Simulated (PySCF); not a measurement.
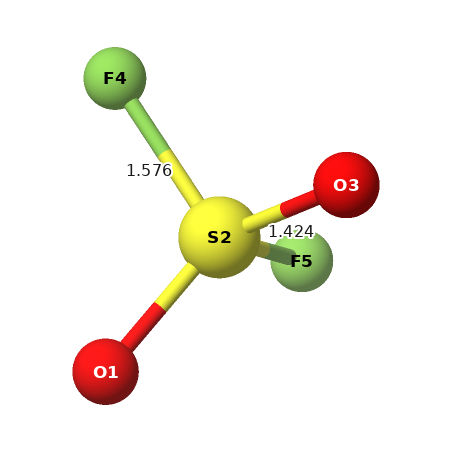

Bond lengths are marked in Å; every bond is drawn as one stick. Computed geometry: PBE0-D3(BJ)/def2-SVP optimisation. No frequency run is at hand to confirm it as a minimum.

Assign a bond order to each marked bond.

Answer. S2–O3 double; S2–F4 single.

Give the structure as SMILES.

Answer. O=S(=O)(F)F

The PBE0-D3(BJ)/def2-SVP geometry optimisation behind this (5 atoms in its input) took 7.8 s of wall time on one thread (processor not recorded).
